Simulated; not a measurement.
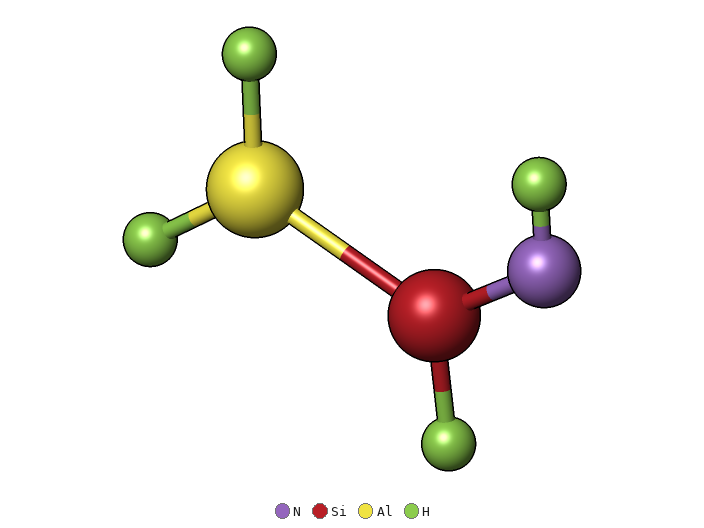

The picture shows a molecular structure as a ball-and-stick model. Every bond is drawn as one stick, whatever its order.

The computed structure is the end point of a PBE0-D4/def2-TZVP optimisation. No frequency run is at hand to confirm it as a minimum.

What does the picture show?

It has 7 atoms: 1 aluminium, 4 hydrogen, 1 nitrogen and 1 silicon (AlH₄NSi). As SMILES it reads `[H]/N=[SiH]\[AlH2]`. Among its groups: Si–H bond. The point group is Cs. All atoms lie on one plane. Coordination: 1 N bent; 1 Si trigonal planar; 1 Al trigonal planar.

The PBE0-D4/def2-TZVP relaxation behind this (7 atoms in its input) took 23 s (wall time) on 2 threads of Arm Neoverse V2. The host was shared, so the time is rough. The program was a development build.
